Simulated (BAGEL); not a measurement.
# B2H4ClO− (SMILES [BH3-]B(O)Cl) at HF/STO-3G (density fitting with qzvpp-jkfit)

Aim: the energy change on altering one bond length of B2H4ClO− at HF/STO-3G (density fitting with qzvpp-jkfit), from 2 runs. 

The calculation is run with BAGEL 1.2.2.

2 further runs of the same task are left out: 2 set aside as unsound or not needed.

### Step 1. The system as given

The species is B2H4ClO− (8 atoms), meant as a singlet with charge -1. SMILES: `[BH3-]B(O)Cl`. The shape is that of a GFN2-xTB optimisation. This is one conformer, not always the lowest.

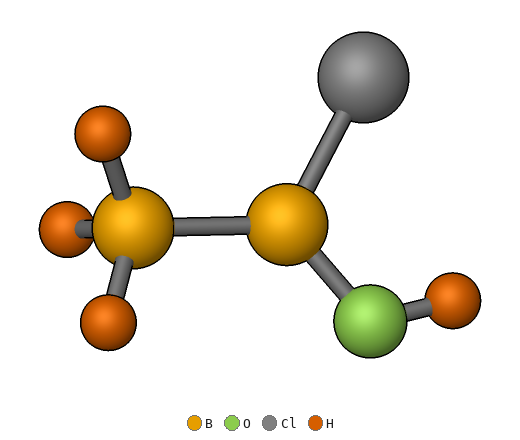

Viewed from a chosen angle; boron amber, oxygen green, chlorine grey, hydrogen orange.

### Step 2. A single-point energy at HF/STO-3G (density fitting with qzvpp-jkfit)

File job.json:

```json
{ "bagel" : [

{
  "title" : "molecule",
  "basis" : "sto-3g",
  "df_basis" : "qzvpp-jkfit",
  "angstrom" : true,
  "geometry" : [
    { "atom" : "B", "xyz" : [   -0.447790,    1.016350,   -0.227060 ] },
    { "atom" : "B", "xyz" : [    0.233460,   -0.506760,    0.040260 ] },
    { "atom" : "O", "xyz" : [    1.006850,   -0.913170,    1.065530 ] },
    { "atom" : "Cl", "xyz" : [   -0.095510,   -1.942480,   -1.088400 ] },
    { "atom" : "H", "xyz" : [   -1.620560,    0.971210,    0.128850 ] },
    { "atom" : "H", "xyz" : [   -0.437240,    1.334120,   -1.405530 ] },
    { "atom" : "H", "xyz" : [    0.110170,    1.884620,    0.423290 ] },
    { "atom" : "H", "xyz" : [    1.250620,   -1.843890,    1.063070 ] }
  ]
},
{
  "title" : "hf",
  "charge" : -1
},
{
  "title" : "print",
  "file" : "orbitals.molden",
  "orbitals" : true
}

]}
```

Command:

```sh
$ BAGEL_NUM_THREADS=1 BAGEL job.json > job.out
```

Log:

```text
* using 1 threads per process

  ===============================================================
  ===============================================================

  *** Geometry ***

  { "atom" : "B", "xyz" : [     -0.846200,      1.920623,     -0.429081 ] },
  { "atom" : "B", "xyz" : [      0.441175,     -0.957638,      0.076080 ] },
  { "atom" : "O", "xyz" : [      1.902671,     -1.725641,      2.013560 ] },
  { "atom" : "Cl", "xyz" : [     -0.180488,     -3.670755,     -2.056778 ] },
  { "atom" : "H", "xyz" : [     -3.062415,      1.835321,      0.243491 ] },
  { "atom" : "H", "xyz" : [     -0.826264,      2.521121,     -2.656067 ] },
  { "atom" : "H", "xyz" : [      0.208191,      3.561416,      0.799902 ] },
  { "atom" : "H", "xyz" : [      2.363329,     -3.484447,      2.008911 ] },

  Number of auxiliary basis functions:      427

  Since a DF basis is specified, we compute 2- and 3-index integrals:
    o Being stored without compression. Storage requirement is 0.003 GB

  Number of basis functions:       28
  Number of electrons      :       39

    * METHOD: MOLECULE                             0.10

  *** RHF ***

  === Nuclear Repulsion ===
   129.6752458119

      * DIIS with orbital gradients will be used.

  === RHF iteration (sto-3g) ===
      0       -579.41362032          0.01538608           0.01
      1       -579.47949584          0.00463593           0.01
      2       -579.48507535          0.00124834           0.01
      3       -579.48568445          0.00017024           0.01
      4       -579.48569781          0.00004515           0.01
      5       -579.48569886          0.00000713           0.01
      6       -579.48569888          0.00000185           0.01
      7       -579.48569888          0.00000034           0.01
      8       -579.48569888          0.00000012           0.01
      9       -579.48569888          0.00000004           0.01
     10       -579.48569888          0.00000001           0.01
    * SCF iteration converged.

    * Permanent dipole moment:
           (   -1.144752,     2.655653,    -0.467422) a.u.

    * METHOD: HF                                   0.16

    * METHOD: PRINT                                0.00

  ===============================================================
```

Wall time 0.4 s (1 thread of Arm Neoverse V2, shared host).

### Step 3. The distorted shape, same level

File input.json:

```json
{ "bagel" : [

{
  "title" : "molecule",
  "basis" : "sto-3g",
  "df_basis" : "qzvpp-jkfit",
  "angstrom" : true,
  "geometry" : [
    { "atom" : "B", "xyz" : [   -0.615189,    0.755852,   -0.422178 ] },
    { "atom" : "B", "xyz" : [    0.066061,   -0.767258,   -0.154858 ] },
    { "atom" : "O", "xyz" : [    0.839451,   -1.173668,    0.870412 ] },
    { "atom" : "Cl", "xyz" : [   -0.262909,   -2.202978,   -1.283518 ] },
    { "atom" : "H", "xyz" : [   -1.787959,    0.710712,   -0.066268 ] },
    { "atom" : "H", "xyz" : [   -0.604639,    1.073622,   -1.600648 ] },
    { "atom" : "H", "xyz" : [    0.110170,    1.884620,    0.423290 ] },
    { "atom" : "H", "xyz" : [    1.083221,   -2.104388,    0.867952 ] }
  ]
},
{
  "title" : "hf",
  "charge" : -1
},
{
  "title" : "print",
  "file" : "orbitals.molden",
  "orbitals" : true
}

]}
```

Command:

```sh
$ BAGEL_NUM_THREADS=1 BAGEL input.json > input.out
```

Log:

```text
* using 1 threads per process

  ===============================================================
  ===============================================================

  *** Geometry ***

  { "atom" : "B", "xyz" : [     -1.162539,      1.428353,     -0.797801 ] },
  { "atom" : "B", "xyz" : [      0.124837,     -1.449907,     -0.292639 ] },
  { "atom" : "O", "xyz" : [      1.586332,     -2.217911,      1.644840 ] },
  { "atom" : "Cl", "xyz" : [     -0.496826,     -4.163025,     -2.425497 ] },
  { "atom" : "H", "xyz" : [     -3.378753,      1.343051,     -0.125228 ] },
  { "atom" : "H", "xyz" : [     -1.142602,      2.028852,     -3.024786 ] },
  { "atom" : "H", "xyz" : [      0.208191,      3.561416,      0.799902 ] },
  { "atom" : "H", "xyz" : [      2.046991,     -3.976717,      1.640192 ] },

  Number of auxiliary basis functions:      427

  Since a DF basis is specified, we compute 2- and 3-index integrals:
    o Being stored without compression. Storage requirement is 0.003 GB

  Number of basis functions:       28
  Number of electrons      :       39

    * METHOD: MOLECULE                             0.10

  *** RHF ***

  === Nuclear Repulsion ===
   128.7465837616

      * DIIS with orbital gradients will be used.

  === RHF iteration (sto-3g) ===
      0       -579.35250393          0.01594253           0.01
      1       -579.42142913          0.00499174           0.01
      2       -579.42776728          0.00136111           0.01
      3       -579.42846313          0.00016321           0.01
      4       -579.42847522          0.00004342           0.01
      5       -579.42847617          0.00000776           0.01
      6       -579.42847620          0.00000197           0.01
      7       -579.42847620          0.00000042           0.01
      8       -579.42847620          0.00000014           0.01
      9       -579.42847620          0.00000004           0.01
     10       -579.42847620          0.00000001           0.01
     11       -579.42847620          0.00000000           0.01
    * SCF iteration converged.

    * Permanent dipole moment:
           (   -0.999590,     2.939668,    -0.283260) a.u.

    * METHOD: HF                                   0.18

    * METHOD: PRINT                                0.00

  ===============================================================
```

Wall time 0.42 s (1 thread of Arm Neoverse V2, shared host).

### Step 4. What came out

Level: HF/STO-3G (density fitting with qzvpp-jkfit).

| quantity | value |
| --- | --- |
| first shape: total energy | -579.48570 Eh |
| first shape: HOMO energy | -2.36 eV |
| first shape: LUMO energy | 14.13 eV |
| first shape: HOMO–LUMO gap (to an unbound level, set by the basis) | 16.49 eV |
| distorted shape: total energy | -579.42848 Eh |
| distorted shape: HOMO energy | -1.50 eV |
| distorted shape: LUMO energy | 13.85 eV |
| distorted shape: HOMO–LUMO gap (to an unbound level, set by the basis) | 15.34 eV |
| energy change with the B1–H7 bond stretched from 1.220 to 1.586 Å | 1.557 eV |

**Reading.** With the B1–H7 bond stretched from 1.220 to 1.586 Å the energy rises by 1.56 eV (36 kcal/mol). The first shape isn't relaxed at this level, so the change isn't measured from a minimum. The minimal basis adds a large error of its own.
